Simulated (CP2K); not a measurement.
Consider acetone at its PBE geometry (Å).

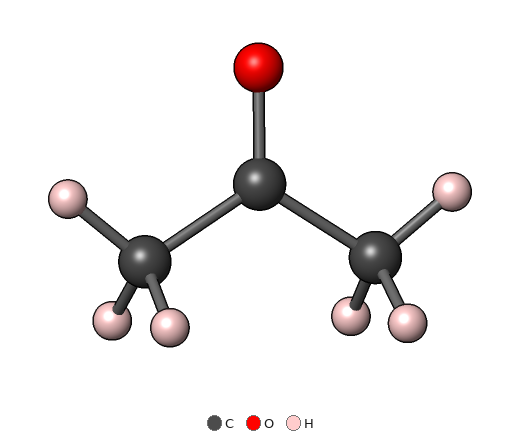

The molecule (carbon dark grey, oxygen red, hydrogen pink).

```xyz
10

C    -1.2756   -0.1200   -0.2189
C    -0.0326    0.0093    0.6404
C     1.2932    0.1105   -0.0890
O    -0.0984    0.0370    1.8651
H    -1.2055   -1.0045   -0.8696
H    -1.3664    0.7512   -0.8857
H    -2.1665   -0.1940    0.4127
H     2.1145    0.1867    0.6304
H     1.4430   -0.7670   -0.7359
H     1.2943    0.9908   -0.7496
```

Method: CP2K XAS_TDP, all-electron GAPW, PBEh(45%), aug-cc-pVDZ, TDA, GW2X-corrected core level, no relativity.

Q: Where do the O K-edge lines lie, and how strong are they?

Leading lines: O4 531.43 eV. The leading line of an atom is its first one with 35 % of the strongest within 2.5 eV of its lowest line over the strength cut. Core ionisation energies at this level: O4 537.68 eV.

The first six lines of each atom with a strength over 0.0015:

```tsv
atom	energy (eV)	states	strength, one atom	above the computed threshold
O4 (bonded to C)	531.43	1	0.0446	
	536.90	1	0.0021	
	537.08	1	0.0020	
	538.39	2	0.0025	yes
	538.69	1	0.0032	yes
	539.04	1	0.0032	yes
```

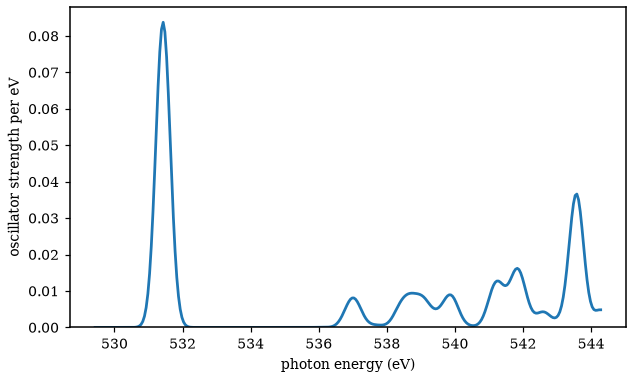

All atoms added, broadened by 0.5 eV.

Lines are vertical, at one geometry, with no vibrational structure. GW2X ionisation energies and lines can be off by 1 to 2 eV either way, and a good line position may hide errors that cancel. These values hold no scalar relativity, about 0.4 eV for O 1s. Rydberg lines, and the discretised continuum above threshold, depend on the basis and the box.

The run (CP2K, core-level spectrum, PBEh(45%), all-electron, C3H6O, 10 atoms, basis aug-cc-pVDZ) took 11 s on 4 threads of Arm Neoverse V1, shared host.

[Banner, clock and machine lines of the logs are left out without a mark of their own.]

[Logs are printed without paths, hosts, clocks, repeated set-up lines and the standing remarks that a program may print on its own settings, such as how far it seeks lower states.]

[Hosts, paths, dates, database ids (printed as entryN), source tags and the programs' standing remarks are cut or masked in the printed files.]
